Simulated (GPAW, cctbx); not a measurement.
# Where the spherical-atom model fails for Mn₃SnN

Mn₃SnN in the cubic space group Pm3̄m, a = 3.881 Å. X-ray intensities were simulated from a PBE density from GPAW (a 550 eV cutoff and 6 × 6 × 6 k-points), with known thermal motion and noise (60,000 counts for the strongest reflection, and 1.5 % on top), and then refined in cctbx with spherical atoms, as is usual. The goodness of fit tells how far the misfit exceeds the noise, for three ranges of the data; d is the spacing of the reflecting planes.

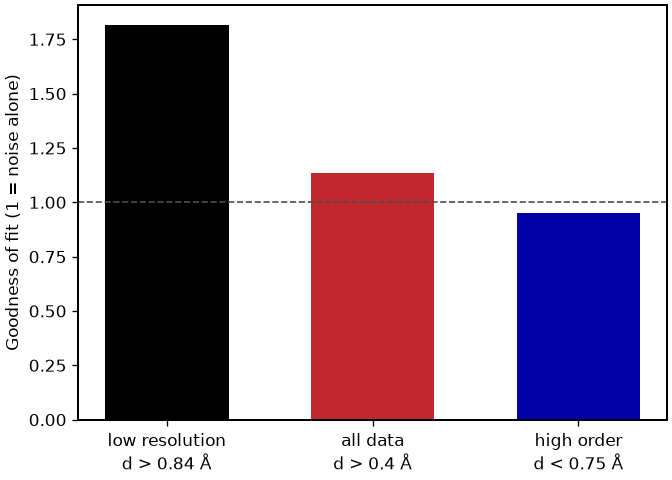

With the low-resolution data alone the goodness of fit is 1.8, with the high-order data 0.9. Electrons moved by bonding scatter mostly to low angles, and spherical atoms can't follow them there. In all three fits the displacement parameters stay within 5 % or three standard uncertainties of the true ones.

Wall times of the underlying runs (Mn3SnN), on shared hosts:

| program | run | level | atoms | k-mesh | cutoff | hardware | runs | wall time |
| --- | --- | --- | --- | --- | --- | --- | --- | --- |
| GPAW | SCF and density | PBE, spin-polarised | 5 | 6×6×6 | 550 eV | 4 MPI ranks of Intel Xeon Platinum 8488C (Sapphire Rapids) | 1 | 33 s |
| cctbx | simulated reflections | – | – | – | – | 1 thread of Intel Xeon Platinum 8488C (Sapphire Rapids) | 1 | 0.33 s |
| cctbx | refinement | – | – | – | – | 1 thread of Intel Xeon Platinum 8488C (Sapphire Rapids) | 3 | 0.4 to 0.46 s each |

Each time is that of one step. Some steps read the files of earlier runs, which need not all be listed here.
